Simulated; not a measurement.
# Graphene zigzag nanoribbon, H-capped, B on C sites (78 atoms): cost and accuracy of settings

One fixed geometry of graphene zigzag nanoribbon, H-capped, B on C sites (78 atoms) is solved on a ladder of settings. A setting counts as converged where the r.m.s. difference of forces stays under 1 % of the r.m.s. force.

Calculated with an electronic-structure code; Kohn-Sham DFT, PBE+D3(BJ), PAW (set soft_2), plane waves.

### 1. Set-up

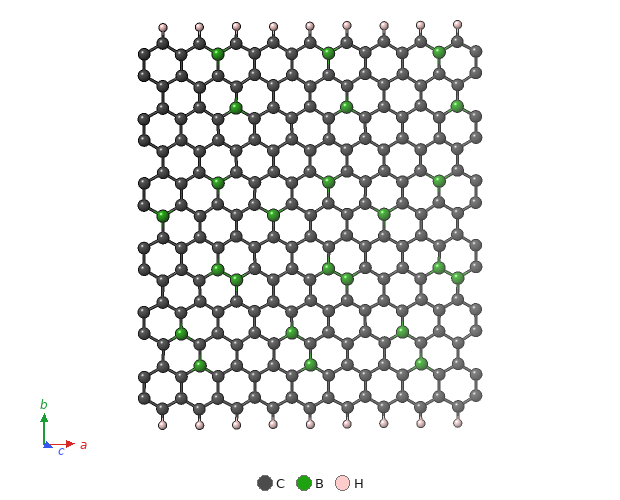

The cell as given, from the side, with the a axis across the page (carbon dark grey, boron green, hydrogen pink). 3×1×1 cells are drawn. Some periodic images of atoms are drawn too.

The cell holds 78 atoms: 64 C, 8 B and 6 H. Its edges and angles: a = 7.380 Å, b = 36.325 Å, c = 10.000 Å, α = 90.0°, β = 90.0°, γ = 90.0°. It derives from C (graphene) and B. Graphene (a = 2.46 Å), rectangular cell with x along the zigzag direction; strip nominally 27 Å wide, 3 periods, edges capped with H, 10 Å of vacuum, 8 of 72 C replaced by B at random; not relaxed, displaced by a Gaussian of 0.02 Å. Regions: sheet, 72 atoms (64 C and 8 B); hydrogen, 6 atoms (6 H). Vacuum lies along b and c. The structure repeats along a.

Limits known from the start: Beside vacuum, support functions can miss their usual error bounds without a warning. The main run has no spin polarisation, so any moments at edges, vacancies or dangling bonds can't form in it.

### 2. Plane-wave single point

The first run fixes the reference, at a cutoff of 420 eV.

The input, input.yaml:

```yaml
crystal:
  lattice:
    - [7.38, 0.0, 0.0]
    - [0.0, 36.32479, 0.0]
    - [0.0, 0.0, 10.0]
  atoms:
    - { symbol: C, position: [0.99797, 0.18778, 0.50244] }
    - { symbol: C, position: [0.16408, 0.1685, 0.49822] }
    - { symbol: C, position: [0.16937, 0.24524, 0.49811] }
    - { symbol: C, position: [0.99897, 0.22637, 0.50248] }
    - { symbol: C, position: [0.99897, 0.30557, 0.49707] }
    - { symbol: C, position: [0.17147, 0.28571, 0.50503] }
    - { symbol: C, position: [0.16608, 0.36189, 0.49859] }
    - { symbol: C, position: [0.99615, 0.34455, 0.49814] }
    - { symbol: C, position: [0.99968, 0.42187, 0.49859] }
    - { symbol: C, position: [0.16754, 0.40164, 0.49575] }
    - { symbol: C, position: [0.1691, 0.47928, 0.5015] }
    - { symbol: C, position: [0.99712, 0.46123, 0.49785] }
    - { symbol: C, position: [0.99602, 0.53868, 0.49946] }
    - { symbol: B, position: [0.16746, 0.51897, 0.50219] }
    - { symbol: C, position: [0.17032, 0.59794, 0.50067] }
    - { symbol: C, position: [6.0e-05, 0.57893, 0.49896] }
    - { symbol: C, position: [0.99849, 0.65702, 0.50141] }
    - { symbol: C, position: [0.16613, 0.63657, 0.49956] }
    - { symbol: C, position: [0.16719, 0.71482, 0.50159] }
    - { symbol: C, position: [0.99602, 0.69553, 0.49982] }
    - { symbol: C, position: [0.99663, 0.7748, 0.50192] }
    - { symbol: C, position: [0.16649, 0.75524, 0.49826] }
    - { symbol: C, position: [0.16611, 0.83321, 0.50098] }
    - { symbol: C, position: [0.99833, 0.81379, 0.50119] }
    - { symbol: C, position: [0.33333, 0.18716, 0.50256] }
    - { symbol: C, position: [0.49629, 0.1673, 0.50127] }
    - { symbol: B, position: [0.50479, 0.24602, 0.50001] }
    - { symbol: C, position: [0.33561, 0.22663, 0.50002] }
    - { symbol: B, position: [0.33455, 0.30447, 0.50238] }
    - { symbol: C, position: [0.50181, 0.28499, 0.497] }
    - { symbol: C, position: [0.50666, 0.3632, 0.49729] }
    - { symbol: C, position: [0.3313, 0.34304, 0.49828] }
    - { symbol: C, position: [0.33464, 0.42136, 0.50472] }
    - { symbol: C, position: [0.49782, 0.40128, 0.49883] }
    - { symbol: C, position: [0.50356, 0.48018, 0.50056] }
    - { symbol: C, position: [0.33459, 0.46081, 0.49968] }
    - { symbol: C, position: [0.33384, 0.53896, 0.50385] }
    - { symbol: C, position: [0.50354, 0.51859, 0.50038] }
    - { symbol: C, position: [0.49766, 0.5978, 0.49877] }
    - { symbol: C, position: [0.33317, 0.57794, 0.5021] }
    - { symbol: C, position: [0.33507, 0.65686, 0.49427] }
    - { symbol: C, position: [0.49937, 0.63626, 0.50169] }
    - { symbol: C, position: [0.49901, 0.71636, 0.50099] }
    - { symbol: C, position: [0.33169, 0.69564, 0.49906] }
    - { symbol: C, position: [0.33744, 0.77385, 0.5011] }
    - { symbol: C, position: [0.50035, 0.75249, 0.4992] }
    - { symbol: C, position: [0.49926, 0.83229, 0.49835] }
    - { symbol: C, position: [0.33223, 0.81224, 0.49899] }
    - { symbol: C, position: [0.66321, 0.18638, 0.50184] }
    - { symbol: C, position: [0.83737, 0.16826, 0.50144] }
    - { symbol: C, position: [0.83721, 0.24582, 0.49818] }
    - { symbol: C, position: [0.66712, 0.22688, 0.50136] }
    - { symbol: C, position: [0.66581, 0.30521, 0.49542] }
    - { symbol: C, position: [0.83785, 0.28389, 0.49892] }
    - { symbol: C, position: [0.83307, 0.36276, 0.50085] }
    - { symbol: C, position: [0.66626, 0.34403, 0.50425] }
    - { symbol: B, position: [0.66466, 0.4207, 0.49971] }
    - { symbol: B, position: [0.83446, 0.40178, 0.49969] }
    - { symbol: C, position: [0.83114, 0.48108, 0.49766] }
    - { symbol: C, position: [0.66847, 0.46086, 0.50171] }
    - { symbol: C, position: [0.66254, 0.53991, 0.50288] }
    - { symbol: C, position: [0.83429, 0.51991, 0.49878] }
    - { symbol: C, position: [0.83237, 0.59767, 0.5009] }
    - { symbol: B, position: [0.66805, 0.57818, 0.49601] }
    - { symbol: C, position: [0.67003, 0.65645, 0.49985] }
    - { symbol: C, position: [0.82986, 0.63702, 0.4972] }
    - { symbol: B, position: [0.82918, 0.71448, 0.49994] }
    - { symbol: C, position: [0.66628, 0.69447, 0.49992] }
    - { symbol: C, position: [0.66632, 0.77342, 0.50095] }
    - { symbol: C, position: [0.83272, 0.75327, 0.50369] }
    - { symbol: C, position: [0.82934, 0.83183, 0.50211] }
    - { symbol: B, position: [0.66611, 0.81268, 0.49996] }
    - { symbol: H, position: [0.16508, 0.13837, 0.4992] }
    - { symbol: H, position: [0.16802, 0.86199, 0.50259] }
    - { symbol: H, position: [0.5006, 0.13773, 0.49973] }
    - { symbol: H, position: [0.49713, 0.86223, 0.50026] }
    - { symbol: H, position: [0.83394, 0.13777, 0.49903] }
    - { symbol: H, position: [0.83266, 0.86299, 0.49916] }
kpoints:
  mp_grid: { grid: [2, 1, 1] }
hamiltonian:
  xc: pbe
  dispersion: d3bj
scf:
  occupations: { method: gaussian, width: 0.05 }
output:
  forces: true
  populations: true
  dos:
    method: { smearing: { sigma: 0.15 } }
    de: 0.1
    projected:
      site_lists:
        B: [B]
        C: [C]
        H: [H]
        sheet: [0, 1, 2, 3, 4, 5, 6, 7, 8, 9, 10, 11, 12, 13, 14, 15, 16, 17, 18, 19, 20, 21, 22, 23, 24, 25, 26, 27, 28, 29, 30, 31, 32, 33, 34, 35, 36, 37, 38, 39, 40, 41, 42, 43, 44, 45, 46, 47, 48, 49, 50, 51, 52, 53, 54, 55, 56, 57, 58, 59, 60, 61, 62, 63, 64, 65, 66, 67, 68, 69, 70, 71]
        hydrogen: [72, 73, 74, 75, 76, 77]
  eigenvalues: true
  write_density: true
  write_potential: true
  volumetric_format: npy
  elf: true
```

Launch:

```
$ dft run input.yaml --threads 4 --pin off --max-ram 8192MiB --backend cpu --events-out ev --progress --plain --runs-dir out
```

Numbers of over 12 decimals in the logs are rounded to 6 here.

Output:

```text
Engine: dft, aarch64-unknown-linux-gnu
Pseudopotentials: kind: paw
Pseudopotential: C, paw, valence charge 4, recommended cutoff 420 eV (normal), C.paw
Pseudopotential: B, paw, valence charge 3, recommended cutoff 420 eV (normal), B.paw
Pseudopotential: H, paw, valence charge 1, recommended cutoff 420 eV (normal), H.paw
[... 5 lines on functional and potentials left out ...]
Crystal: 78 atoms, lattice volume = 2680.770 Å³
Basis set: ecut = 420 eV, 52449 PW (Γ), exchange–correlation on 100×486×144 points (8 copies of the dense FFT grid, shifted against one another)
Bands: 221, of which v1, the nominal top of the filled ones, is band 143 counted from 1 (142 counted from 0)
Symmetry: 1 space group operations
Space group: P1 (ITA 1), of the structure as read, at distance tolerance 1.4e-4 Å
k-points: 2
[... 7 lines on functional and potentials left out ...]
Initial density: superposition of atomic densities (neutral atoms: chi_scale 0, normalization atom), corrected by the library's trained network
Initial wavefunctions: pseudopotential atomic-orbital guess
Functional: x = pbe(κ = 0.804, μ = 0.219515), c = pbe(β = 0.066725)
SCF iter   1: F=—  HF=-17391.533682 eV  |F-HF|=—  |Δ(HF+E_count)|=         —  Δρ=7.32e-3  dr2=6.03e0  ethr=1.77e-3  ⟨swp⟩=7.0  Hψ=2271  notcnv=0  defer=124
preconditioner: auto → LDOS  [insulator: Δε(μ)=0.107 eV  Ē_g=13.838 eV  σ=0.050 eV  W_gap=0.87  n_scr=292 (ndim 8)  ℏωp=12.1 eV  f_vac=0.696  D(μ)=7.37/eV (n_scr^D=14)  ε∞_Penn≈1.8  β→1.0]
SCF iter   2: F=—  HF=-17391.234573 eV  |F-HF|=—  |Δ(HF+E_count)|=   2.99e-1  Δρ=9.14e-3  dr2=8.80e0  ethr=1.77e-3  ⟨swp⟩=2.0  Hψ=747  notcnv=0  defer=144
SCF iter   3: F=—  HF=-17390.836300 eV  |F-HF|=—  |Δ(HF+E_count)|=   3.98e-1  Δρ=2.72e-3  dr2=1.18e0  ethr=1.77e-3  ⟨swp⟩=2.0  Hψ=744  notcnv=0  defer=139
SCF iter   4: F=—  HF=-17390.785175 eV  |F-HF|=—  |Δ(HF+E_count)|=   5.11e-2  Δρ=1.80e-3  dr2=5.66e-1  ethr=4.13e-4  ⟨swp⟩=1.5  Hψ=417  notcnv=0  defer=141
SCF iter   5: F=—  HF=-17390.749562 eV  |F-HF|=—  |Δ(HF+E_count)|=   3.56e-2  Δρ=1.09e-3  dr2=2.45e-1  ethr=1.98e-4  ⟨swp⟩=2.0  Hψ=310  notcnv=0  defer=141
SCF iter   6: F=—  HF=-17390.735149 eV  |F-HF|=—  |Δ(HF+E_count)|=   1.44e-2  Δρ=5.79e-4  dr2=8.19e-2  ethr=8.58e-5  ⟨swp⟩=2.0  Hψ=390  notcnv=0  defer=141
SCF iter   7: F=—  HF=-17390.733047 eV  |F-HF|=—  |Δ(HF+E_count)|=   2.10e-3  Δρ=4.43e-4  dr2=1.88e-2  ethr=2.86e-5  ⟨swp⟩=2.0  Hψ=417  notcnv=0  defer=141
SCF iter   8: F=—  HF=-17390.731996 eV  |F-HF|=—  |Δ(HF+E_count)|=   1.05e-3  Δρ=2.64e-4  dr2=1.38e-2  ethr=6.58e-6  ⟨swp⟩=2.0  Hψ=657  notcnv=0  defer=141
SCF iter   9: F=—  HF=-17390.731404 eV  |F-HF|=—  |Δ(HF+E_count)|=   5.92e-4  Δρ=1.54e-4  dr2=1.90e-3  ethr=4.82e-6  ⟨swp⟩=2.0  Hψ=368  notcnv=0  defer=141
SCF iter  10: F=—  HF=-17390.731418 eV  |F-HF|=—  |Δ(HF+E_count)|=   1.39e-5  Δρ=8.98e-5  dr2=8.49e-4  ethr=6.65e-7  ⟨swp⟩=1.0  Hψ=409  notcnv=0  defer=141
SCF iter  11: F=—  HF=-17390.731394 eV  |F-HF|=—  |Δ(HF+E_count)|=   2.46e-5  Δρ=6.32e-5  dr2=2.48e-4  ethr=2.97e-7  ⟨swp⟩=2.0  Hψ=438  notcnv=0  defer=141
SCF iter  12: F=—  HF=-17390.731438 eV  |F-HF|=—  |Δ(HF+E_count)|=   4.41e-5  Δρ=8.64e-5  dr2=1.53e-3  ethr=8.68e-8  ⟨swp⟩=2.0  Hψ=488  notcnv=0  defer=141  recentre
SCF iter  13: F=—  HF=-17390.731391 eV  |F-HF|=—  |Δ(HF+E_count)|=   4.68e-5  Δρ=3.29e-5  dr2=7.09e-5  ethr=8.68e-8  ⟨swp⟩=1.5  Hψ=312  notcnv=0  defer=141
SCF iter  14: F=—  HF=-17390.731759 eV  |F-HF|=—  |Δ(HF+E_count)|=   3.68e-4  Δρ=1.79e-5  dr2=3.05e-5  ethr=2.48e-8  ⟨swp⟩=2.5  Hψ=489  notcnv=0  defer=141
SCF iter  15: F=—  HF=-17390.731760 eV  |F-HF|=—  |Δ(HF+E_count)|=   1.11e-6  Δρ=1.22e-5  dr2=1.96e-5  ethr=1.07e-8  ⟨swp⟩=2.0  Hψ=303  notcnv=0  defer=141
SCF iter  16: F=—  HF=-17390.731760 eV  |F-HF|=—  |Δ(HF+E_count)|=   3.54e-7  Δρ=5.97e-6  dr2=2.29e-6  ethr=6.85e-9  ⟨swp⟩=1.5  Hψ=308  notcnv=0  defer=141
SCF iter  17: F=—  HF=-17390.731761 eV  |F-HF|=—  |Δ(HF+E_count)|=   6.65e-7  Δρ=3.53e-6  dr2=7.76e-7  ethr=8.00e-10  ⟨swp⟩=2.0  Hψ=489  notcnv=0  defer=141
SCF iter  18: F=—  HF=-17390.731761 eV  |F-HF|=—  |Δ(HF+E_count)|=   4.13e-7  Δρ=1.94e-6  dr2=2.41e-7  ethr=2.71e-10  ⟨swp⟩=2.0  Hψ=498  notcnv=0  defer=141
SCF iter  19: F=-17390.731762 eV  HF=-17390.731761 eV  |F-HF|=8.62e-8  |Δ(HF+E_count)|=   2.77e-7  Δρ=1.09e-6  dr2=8.70e-8  ethr=3.50e-11  ⟨swp⟩=33.5  Hψ=5746  notcnv=0
SCF 1 converged in 19 iterations: F = -17390.731762 eV  dr2 = 8.70e-8
  greatest PAW one-centre occupation: 0.706 electrons in one spin orbital (limit 2), on the C atom at site 29 (counted from 0), in its partial waves of l = 0
WARN: The output density's exchange-correlation potential varies sharply where the density is thin. Do not read a vacuum level from v_tot or v_xc, or from such a field of the output density. On a cell that repeats whose density bears no net charge and no dipole along the vacuum's axis use v_es (v_loc + v_h of the components); [...]
SCF converged after 19 iterations
Free energy (F): -17390.731762 eV
Harris-Foulkes:  -17390.731761 eV  (|F-HF|=8.62e-8)
Internal energy: -17390.689366 eV  (E = F + TS)
E sigma→0 (E₀):  -17390.710564 eV
Entropy (-TS):   -0.042396 eV (-0.544 meV/atom)
Fermi energy:    -2.511061 eV
--- Per-component energies (eV) ---
  E_band       = -2821.670204
  E_kinetic    = 6362.988952
  E_local      = -95956.744792  (includes V_loc(G=0)·N_el)
  E_nonlocal   = 1889.547868
  E_hartree    = 44773.196216
  E_xc         = -3399.711361
  E_vxc        = -4197.015763  (∫ρ·V_xc dr)
  E_paw        = -6996.456415  (= ΣΔE_a)
  E_vpaw       = -466.848581  (= ΣTr[D̂ρ^β])
  E_aug_tail   = -0.007787  (compensation charges beyond the density's cutoff)
  E_ewald      = 35942.764461
  E_disp       = -6.266507  (pairwise vdW)
  E_smearing   = -0.042396  (= −TS)
  E_closure    = -0.000000  (closes the sum)
  Σ components = -17390.731762   (vs F -17390.731762, Δ=0.00e0)
--- Forces (eV/Å), atoms counted from 1 ---
  atom   1  C      0.97056864    -1.29356587    -0.23024465
  atom   2  C      0.64330042    -0.00578112     0.46205411
  atom   3  C     -1.66969596     1.52017797     0.73393653
  atom   4  C      1.86152585     0.93361137    -0.44669504
  atom   5  C      1.28415637    -2.66725620     0.59854872
  atom   6  C     -6.03547867    -3.36650138    -0.69051177
  atom   7  C      0.82196977     2.68773035    -0.32651677
  atom   8  C      0.49610942    -2.40703244    -0.01225956
  atom   9  C      2.86492037     1.67911031    -0.39936829
  atom  10  C     -0.23988816     0.91654692     0.76645288
  atom  11  C     -1.06166752    -1.41224925    -0.27430104
  atom  12  C      2.56655203    -1.82935927     0.20304339
  atom  13  C     -0.02111317     2.95663398    -0.10377296
  atom  14  B     -0.55607009     0.14509075    -0.01759660
[...]
atom  77  H      0.34143526     0.41137139     0.03352148
  atom  78  H      0.13207753    -0.92396108     0.09767605
  max |Σ_I F_I| component: 1.10e-4 eV/Å
--- Band table (eV) ---
  k-point 0: bands = ["-20.4475", "-20.3207", "-19.9030", "-19.7955", [... 205 levels ...], "5.1998", "5.2023", "5.2257", "5.2595", "5.3002", "5.3174", "5.3301", "5.3682", "5.4752", "5.4843", "5.5269", "5.6233"]
  k-point 1: bands = ["-20.2529", "-20.0787", "-19.6260", "-19.5679", [... 205 levels ...], "5.2067", "5.2190", "5.2422", "5.2823", "5.3621", "5.4222", "5.4695", "5.4897", "5.5220", "5.5480", "5.5673", "5.7091"]
--- Löwdin populations: 78 sites ---
  site symbol       q [e]
     0      C      3.9511
     1      C      4.0645
     2      C      3.9280
[...]
77      H      0.8352
  spilling = 0.011110 (of n_electrons = 286.000000)
```

Elapsed: 71 s, on 4 threads of Arm Neoverse V2, shared host; peak memory 5.9 GiB.

In the SCF lines HF is the Harris–Foulkes energy and dr2 the Hartree energy of the density residual, in eV; the loop may stop once dr2 is under the threshold and the program's other checks hold. Hψ counts applications of the Hamiltonian.

The program notes that the exchange-correlation potential is rough where the density is thin.

The run gave:

```
free energy                             : -17390.7318 eV
free energy per atom                    : -222.9581 eV/atom
SCF cycles                              : 19
r.m.s. force component                  : 1.731 eV/Å
longest force                           : 6.945 eV/Å
Fermi energy                            : -2.511 eV
levels partly filled by over 2 per cent : 4
spilling of the projection              : 0.01111
```

The r.m.s. force component of 1.7 eV/Å sets the scale for the differences below.

### 3. Dispersion D4

One dispersion term is swapped for another; the reference holds D3(BJ). Such a term doesn't depend on the density, so the levels stay.

This step: Kohn-Sham DFT, PBE+D4, PAW (set soft_2), plane waves.

Changes to input.yaml since step 2:

```diff
@@ -11,3 +11,3 @@
   xc: pbe
-  dispersion: d3bj
+  dispersion: d4
 scf:
@@ -18,3 +18,3 @@
   dos:
-    method: { smearing: { sigma: 0.15 } }
+    method: { smearing: { sigma: 0.1 } }
     de: 0.1
@@ -28,5 +28 @@
   eigenvalues: true
-  write_density: true
-  write_potential: true
-  volumetric_format: npy
-  elf: true
```

Output:

```text
[...]
Crystal: 78 atoms, lattice volume = 2680.770 Å³
Basis set: ecut = 420 eV, 52449 PW (Γ), exchange–correlation on 100×486×144 points (8 copies of the dense FFT grid, shifted against one another)
Bands: 221, of which v1, the nominal top of the filled ones, is band 143 counted from 1 (142 counted from 0)
Symmetry: 1 space group operations
[...]
k-points: 2
[...]
SCF iter   1: F=—  HF=-17392.723071 eV  |F-HF|=—  |Δ(HF+E_count)|=         —  Δρ=7.32e-3  dr2=6.03e0  ethr=1.77e-3  ⟨swp⟩=7.0  Hψ=2271  notcnv=0  defer=124
[...]
SCF iter  18: F=—  HF=-17391.921150 eV  |F-HF|=—  |Δ(HF+E_count)|=   4.13e-7  Δρ=1.94e-6  dr2=2.41e-7  ethr=2.71e-10  ⟨swp⟩=2.0  Hψ=498  notcnv=0  defer=141
SCF iter  19: F=-17391.921150 eV  HF=-17391.921150 eV  |F-HF|=8.61e-8  |Δ(HF+E_count)|=   2.77e-7  Δρ=1.09e-6  dr2=8.70e-8  ethr=3.50e-11  ⟨swp⟩=28.5  Hψ=4566  notcnv=0
SCF 1 converged in 19 iterations: F = -17391.921150 eV  dr2 = 8.70e-8
[...]
SCF converged after 19 iterations
Free energy (F): -17391.921150 eV
[...]
Internal energy: -17391.878755 eV  (E = F + TS)
E sigma→0 (E₀):  -17391.899953 eV
Entropy (-TS):   -0.042396 eV (-0.544 meV/atom)
Fermi energy:    -2.511061 eV
[...]
Σ components = -17391.921150   (vs F -17391.921150, Δ=0.00e0)
--- Forces (eV/Å), atoms counted from 1 ---
  atom   1  C      0.97045150    -1.25981425    -0.23101229
  atom   2  C      0.63966641     0.02653324     0.46289358
  atom   3  C     -1.68128387     1.51848302     0.73514914
  atom   4  C      1.85457543     0.94865154    -0.44787700
[...]
atom  78  H      0.13214676    -0.92433932     0.09777024
  max |Σ_I F_I| component: 1.11e-4 eV/Å
--- Band table (eV) ---
[...]
--- Löwdin populations: 78 sites ---
  site symbol       q [e]
     0      C      3.9511
     1      C      4.0645
     2      C      3.9280
[...]
77      H      0.8352
  spilling = 0.011110 (of n_electrons = 286.000000)
```

Elapsed: 68 s, on 4 threads; peak memory 5.9 GiB; 4.4 min of CPU time.

Forces differ from the reference by 9.3 meV/Å r.m.s., 0.54 % of their size.

### 4. K-mesh 3×1×1

A denser mesh tests the sampling of the Brillouin zone.

This step: Kohn-Sham DFT, PBE+D3(BJ), PAW (set soft_2), plane waves.

Changes to input.yaml since step 3:

```diff
@@ -8,6 +8,6 @@
 kpoints:
-  mp_grid: { grid: [2, 1, 1] }
+  mp_grid: { grid: [3, 1, 1] }
 hamiltonian:
   xc: pbe
-  dispersion: d4
+  dispersion: d3bj
 scf:
@@ -16,5 +16,5 @@
   forces: true
-  populations: true
+  populations: intrinsic
   dos:
-    method: { smearing: { sigma: 0.1 } }
+    method: { smearing: { sigma: 0.15 } }
     de: 0.1
```

Output:

```text
[...]
Crystal: 78 atoms, lattice volume = 2680.770 Å³
Basis set: ecut = 420 eV, 52449 PW (Γ), exchange–correlation on 100×486×144 points (8 copies of the dense FFT grid, shifted against one another)
Bands: 221, of which v1, the nominal top of the filled ones, is band 143 counted from 1 (142 counted from 0)
Symmetry: 1 space group operations
[...]
k-points: 2 of 3 (time reversal used)
[...]
SCF iter   1: F=—  HF=-17391.380927 eV  |F-HF|=—  |Δ(HF+E_count)|=         —  Δρ=6.97e-3  dr2=4.48e0  ethr=1.77e-3  ⟨swp⟩=7.0  Hψ=2264  notcnv=0  defer=127
[...]
SCF iter  15: F=—  HF=-17390.629827 eV  |F-HF|=—  |Δ(HF+E_count)|=   3.04e-7  Δρ=1.99e-6  dr2=2.10e-7  ethr=1.95e-10  ⟨swp⟩=2.5  Hψ=528  notcnv=0  defer=145
SCF iter  16: F=-17390.629828 eV  HF=-17390.629828 eV  |F-HF|=9.62e-8  |Δ(HF+E_count)|=   2.83e-7  Δρ=1.10e-6  dr2=6.38e-8  ethr=3.50e-11  ⟨swp⟩=28.5  Hψ=4504  notcnv=0
SCF 1 converged in 16 iterations: F = -17390.629828 eV  dr2 = 6.38e-8
[...]
SCF converged after 16 iterations
Free energy (F): -17390.629828 eV
[...]
Internal energy: -17390.600701 eV  (E = F + TS)
E sigma→0 (E₀):  -17390.615264 eV
Entropy (-TS):   -0.029127 eV (-0.373 meV/atom)
Fermi energy:    -2.440081 eV
[...]
Σ components = -17390.629828   (vs F -17390.629828, Δ=0.00e0)
--- Forces (eV/Å), atoms counted from 1 ---
  atom   1  C      0.98092352    -1.49871699    -0.24258720
  atom   2  C      0.63704095     0.02616228     0.47746732
  atom   3  C     -1.46424579     1.58491771     0.74320206
  atom   4  C      1.70907355     1.12032654    -0.45359418
[...]
atom  78  H      0.13189932    -0.92570826     0.09709723
  max |Σ_I F_I| component: 2.05e-4 eV/Å
--- Band table (eV) ---
[...]
--- intrinsic populations: 78 sites ---
  site symbol       q [e]
     0      C      3.9996
     1      C      4.1100
     2      C      3.9663
[...]
77      H      0.8481
  spilling = 0.000000 (of n_electrons = 286.000000)
```

Wall time 1.7 min (4 threads); peak memory 4.6 GiB.

Forces differ from the reference by 155 meV/Å r.m.s., 9.0 % of their size, far over a tolerance of 1 %; the energy by +1.3 meV/atom. It took 1.7 min and 16 cycles; the reference's time can't be set against it, since the two runs asked for unlike analyses. This is the tighter run, so the reference isn't converged in this setting (nor is this run shown to be).

(Part 1 of 3 ends here.)

[Logs are printed without paths, hosts, clocks, repeated set-up lines and the standing remarks that a program may print on its own settings, such as how far it seeks lower states.]

[Hosts, paths, dates, database ids (printed as entryN), source tags and the programs' standing remarks are cut or masked in the printed files.]
